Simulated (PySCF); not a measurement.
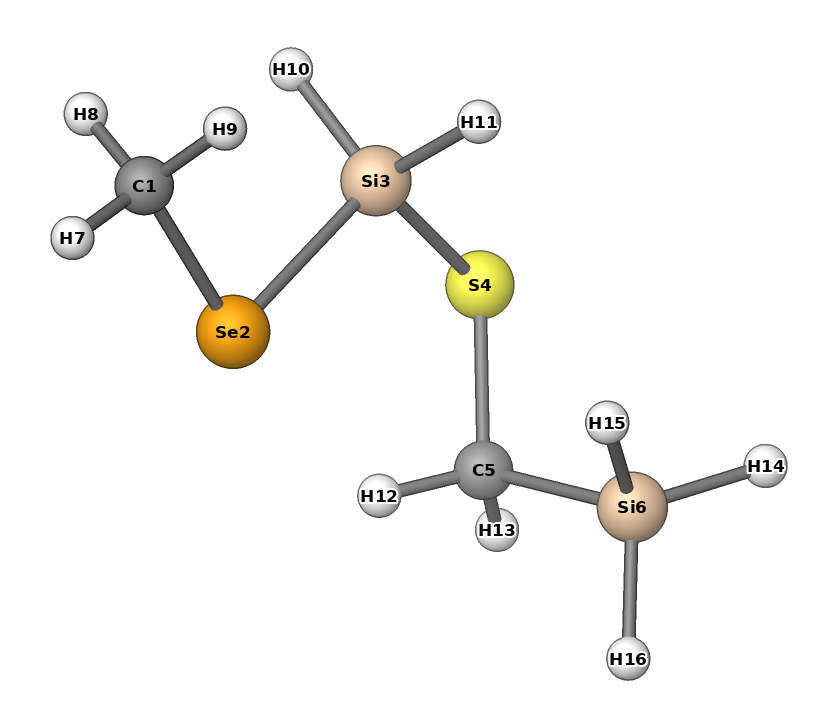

Computed geometry: GFN2-xTB optimisation. No frequency run is at hand to confirm it as a minimum. Properties computed with B3LYP/pcJ-1 (pcSseg-1 on Se) indirect spin-spin coupling, non-relativistic, gas phase (PySCF 2.14.0). Isotopes: 13C, 1H, 33S, 29Si.

Give the spin–spin coupling constants of these pairs, with the number of bonds between them: Si3/H10, Si3/S4, C5/Si6, C1/Si3, Si6/H12.

```json
{"pair": "Si3, H10", "bonds apart": "1", "J (Hz)": "−243.4"}
{"pair": "Si3, S4", "bonds apart": "1", "J (Hz)": "31.1"}
{"pair": "C5, Si6", "bonds apart": "1", "J (Hz)": "−50.4"}
{"pair": "C1, Si3", "bonds apart": "2", "J (Hz)": "0.7"}
{"pair": "Si6, H12", "bonds apart": "2", "J (Hz)": "1.6"}
```

The geometry is semi-empirical. Around Se, Si such bond lengths and angles can be off by a tenth of an ångström or more and by several degrees, and values that hang on the shape move with them.

Cost: the PySCF run behind this (16 atoms in its input) took 4.2 min of wall time on one thread of Arm Neoverse N1, with a peak memory of 1.3 GiB. The host was shared with other jobs.
